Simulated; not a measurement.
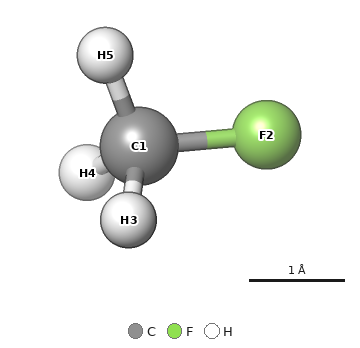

Fig. 1: The structure (ball-and-stick view, seen at a tilt; atoms are numbered from 1 in the order of the input). Bond lengths as drawn: C–F 1.38 Å and C–H 1.09 Å.

**Two runs on CH$_{3}$F**

System: CH$_{3}$F.
Method of run A: RHF-CCSD(T), frozen core/def2-TZVPPD.

The geometry comes from this level: PBE0-D4/def2-TZVP. Text and figures count atoms from 1; the logs count them from 0 in places.

## The input, run A
```yaml
crystal:
  periodic: [false, false, false]
  atoms:
    - {symbol: C, position_ang: [0.147948, -0.208615, -1.388838]}
    - {symbol: F, position_ang: [-0.329725, 0.998980, -0.915590]}
    - {symbol: H, position_ang: [0.982501, -0.015286, -2.065537]}
    - {symbol: H, position_ang: [-0.656106, -0.719823, -1.921767]}
    - {symbol: H, position_ang: [0.481462, -0.810820, -0.541157]}
basis:
  gaussian: {orbitals: "def2-TZVPPD.json"}
correlation: {method: ccsd_t}
```

Hardware: 4 CPU threads, shared host.

## Output (run A)
```
Functional definition: HF
  exchange = exact_x
  correlation = 0
753 factors; integrals over basis functions are off by at most 6.9e-4 eV
mean field evaluation 1: about -3784.2627 eV, gradient 2.1e1 eV
mean field evaluation 2: about -3784.2632 eV, gradient 2.1e1 eV
mean field evaluation 4: about -3785.1718 eV, gradient 2.4e0 eV
mean field evaluation 8: about -3785.1857 eV, gradient 2.8e-5 eV
mean field evaluation 16: about -3785.1853 eV, gradient 3.3e-1 eV
mean field -3785.18570174 eV, -139.1030088479 hartree, gradient 1.2e-6 eV, S^2 0.000000; 0 other end points of the search recorded, 0 dependent functions left out
2 core orbitals not correlated: weight in the atoms' cores, before any rotation towards them, 1.000 or more for the frozen orbitals, at most 0.000 for the correlated occupied ones
reference -3785.18570174 eV, -139.1030088479 hartree; 7, 7 occupied and 119, 119 virtual orbitals, 753 factors
second order -11.83962973 eV of doubles, -0.00000000 eV of singles
cycle   1  -11.98069949 eV  change   -1.4e-1 eV  update   6.7e-2
cycle   2  -12.23161755 eV  change   -2.5e-1 eV  update   1.9e-2
cycle   3  -12.29356913 eV  change   -6.2e-2 eV  update   8.9e-3
cycle   4  -12.28840145 eV  change    5.2e-3 eV  update   1.6e-3
cycle   5  -12.28804179 eV  change    3.6e-4 eV  update   5.7e-4
cycle   6  -12.28839941 eV  change   -3.6e-4 eV  update   1.6e-4
cycle   7  -12.28838941 eV  change    1.0e-5 eV  update   4.9e-5
cycle   8  -12.28836762 eV  change    2.2e-5 eV  update   1.6e-5
cycle   9  -12.28836894 eV  change   -1.3e-6 eV  update   4.9e-6
perturbative correction -0.36757254 eV, -0.0135080419 hartree
Total energy: -3797.84164322 eV, -139.5681061190 hartree
```

The input of run B differs as follows (lines with − go, lines with + come):
```diff
-    - {symbol: C, position_ang: [0.147948, -0.208615, -1.388838]}
-    - {symbol: F, position_ang: [-0.329725, 0.998980, -0.915590]}
-    - {symbol: H, position_ang: [0.982501, -0.015286, -2.065537]}
-    - {symbol: H, position_ang: [-0.656106, -0.719823, -1.921767]}
-    - {symbol: H, position_ang: [0.481462, -0.810820, -0.541157]}
+    - {symbol: C, position_ang: [0.146287, -0.204378, -1.387463]}
+    - {symbol: F, position_ang: [-0.329322, 0.997944, -0.916091]}
+    - {symbol: H, position_ang: [0.982599, -0.016737, -2.064912]}
+    - {symbol: H, position_ang: [-0.654959, -0.720887, -1.921118]}
+    - {symbol: H, position_ang: [0.481474, -0.811505, -0.543305]}
```

Predict how the results change.

With the same method and basis, run B lies 0.04 kcal/mol higher.

## Output (run B)
```
Functional definition: HF
  exchange = exact_x
  correlation = 0
753 factors; integrals over basis functions are off by at most 8.4e-4 eV
mean field evaluation 1: about -3784.2735 eV, gradient 2.1e1 eV
mean field evaluation 2: about -3784.2740 eV, gradient 2.1e1 eV
mean field evaluation 4: about -3785.1746 eV, gradient 2.4e0 eV
mean field evaluation 8: about -3785.1884 eV, gradient 2.7e-5 eV
mean field evaluation 16: about -3785.1880 eV, gradient 3.3e-1 eV
mean field -3785.18842090 eV, -139.1031087751 hartree, gradient 1.2e-6 eV, S^2 0.000000; 0 other end points of the search recorded, 0 dependent functions left out
2 core orbitals not correlated: weight in the atoms' cores, before any rotation towards them, 1.000 or more for the frozen orbitals, at most 0.000 for the correlated occupied ones
reference -3785.18842090 eV, -139.1031087751 hartree; 7, 7 occupied and 119, 119 virtual orbitals, 753 factors
second order -11.83508983 eV of doubles, -0.00000000 eV of singles
cycle   1  -11.97856430 eV  change   -1.4e-1 eV  update   6.6e-2
cycle   2  -12.22856032 eV  change   -2.5e-1 eV  update   1.9e-2
cycle   3  -12.28994593 eV  change   -6.1e-2 eV  update   8.9e-3
cycle   4  -12.28485693 eV  change    5.1e-3 eV  update   1.5e-3
cycle   5  -12.28449328 eV  change    3.6e-4 eV  update   5.7e-4
cycle   6  -12.28484356 eV  change   -3.5e-4 eV  update   1.6e-4
cycle   7  -12.28483425 eV  change    9.3e-6 eV  update   4.9e-5
cycle   8  -12.28481279 eV  change    2.1e-5 eV  update   1.6e-5
cycle   9  -12.28481383 eV  change   -1.0e-6 eV  update   4.7e-6
perturbative correction -0.36658057 eV, -0.0134715876 hartree
Total energy: -3797.83981530 eV, -139.5680389440 hartree
```

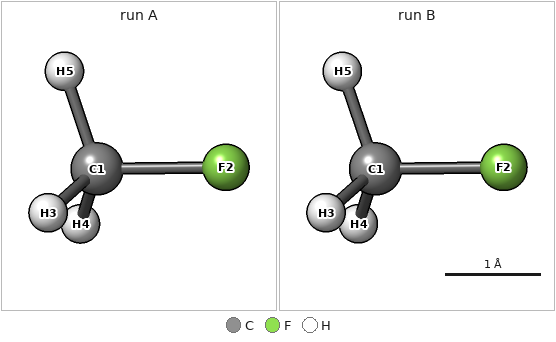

Fig. 2: The two input geometries at one scale (ball-and-stick view, seen at a tilt). C1 moves most after the best rigid fit: 0.005 Å. By element the largest moves are C 0.005 Å, H 0.002 Å, F 0.001 Å. Among the contacts that change: C1–F2 1.382 → 1.376 Å.

## The two runs side by side

```tsv
quantity	run A	run B
outcome	converged	converged
total energy (hartree)	−139.568106	−139.568039
basis functions	128	128
wall time (shared host)	3.3 s	1.9 s
```
